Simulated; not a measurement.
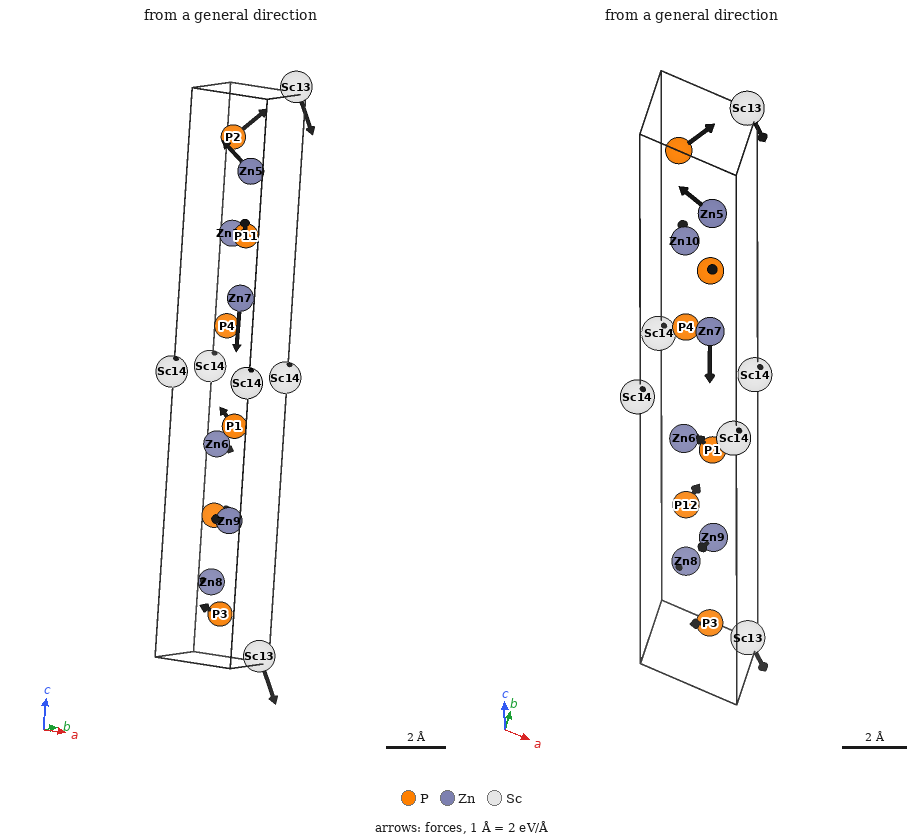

The image is a spheres-only drawing of a crystal, viewed from two general directions. The outline marks the cell (the run's own, in a reduced setting). The arrows are the computed forces on the atoms.

System: ScZn₃P₃. Calculation details: DFT, PAW plane waves, r2SCAN; a plane-wave cutoff of 500 eV, k-points about 0.37 Å⁻¹ apart, Fermi-Dirac smearing of 0.1 eV, no spin polarisation.

Question: Has this structure been optimised to equilibrium?

Answer: No. The atoms still feel forces of up to about 2.9 eV/Å, far above a usual threshold of 0.01 to 0.03 eV/Å.

Note that this is a generated cell, made by putting these elements into a known structure type (the compound may or may not exist in this form), with the atoms shaken, and that it hasn't been relaxed. It was the input of a calculation with the program.

Run time: the run behind this (14 atoms in its input) took 57 s (wall time) on one thread of Intel Xeon Platinum 8488C (Sapphire Rapids), with a peak memory of 1.1 GiB. The host was shared, so the time is rough. The program was a development build.
